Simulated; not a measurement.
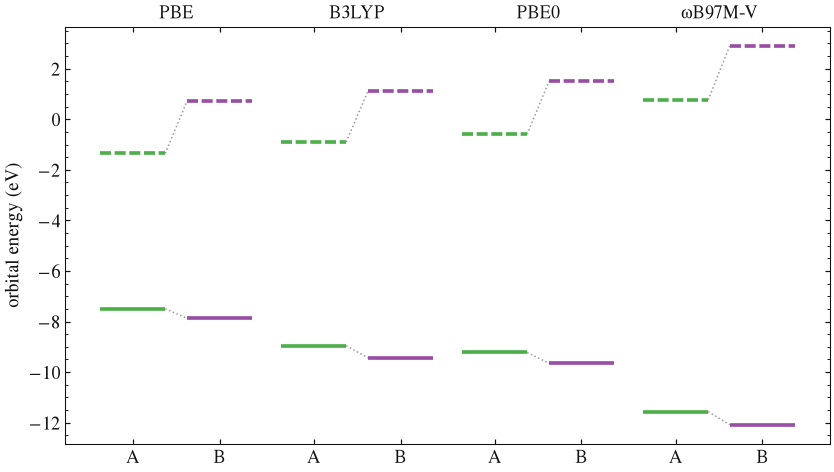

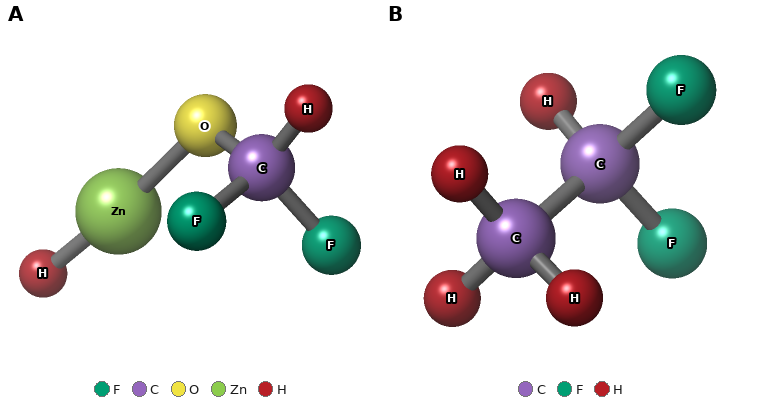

One change: A, CH₂F₂OZn (SMILES FC(F)[O][ZnH]), becomes B, C₂H₄F₂ (SMILES CC(F)F). ZnHO (bound through O) on C is replaced by CH₃. HOMO (solid) and LUMO (dashed) computed in def2-TZVPP at PBE0-D4/def2-TZVP geometries, both minima by their frequencies, gas phase. Empty levels above zero depend strongly on the basis.

What does the change do to HOMO and LUMO?

Answer. PBE: the HOMO falls by 0.37 eV, the LUMO rises by 2.06 eV, and the separation goes from 6.15 to 8.58 eV. B3LYP: the HOMO falls by 0.48 eV, the LUMO rises by 2.01 eV, and the separation goes from 8.06 to 10.55 eV. PBE0: the HOMO falls by 0.43 eV, the LUMO rises by 2.09 eV, and the separation goes from 8.63 to 11.15 eV. ωB97M-V: the HOMO falls by 0.52 eV, the LUMO rises by 2.15 eV, and the separation goes from 12.33 to 15.00 eV.

Do the functionals agree on the effect?

Answer. They agree on the direction for both levels; the HOMO shift lies between −0.52 and −0.37 eV and the LUMO shift between 2.01 and 2.15 eV, while the separations themselves differ by up to 6.4 eV between functionals.

Caveats: one conformer of each flexible molecule.
